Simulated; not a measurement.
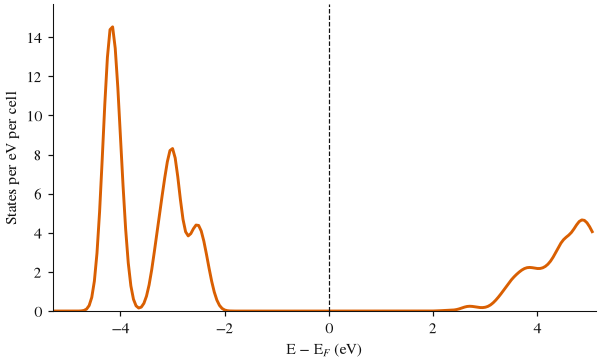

Density of states of Rb₂BrF, space group R-3m (No. 166), 4 atoms in the cell, hydrostatic strain −4.0%. Method: DFT, PBE, plane waves, PAW, no spin polarisation, 8×8×8 k mesh, Fermi-Dirac smearing of 0.02 eV. Energies are counted from the Fermi level. The curve is built from the levels of the k mesh with Gaussians 0.3 eV wide, which also blur the band edges.

There is a gap; over the k points computed it is 4.47 eV (direct among those points). The upper group of valence states starts about 2.1 eV under the valence-band top (which lies at −2.3 eV on this axis), with a gap beneath it; it holds about 12 electrons a cell. Within the window shown, the tallest peak of the filled states lies 1.9 eV under the valence-band top, at about 15 states per eV and cell.

The PBE single point behind this (4 atoms in its input) took 4.8 s of wall time on 4 threads (processor not recorded). The program was a development build.
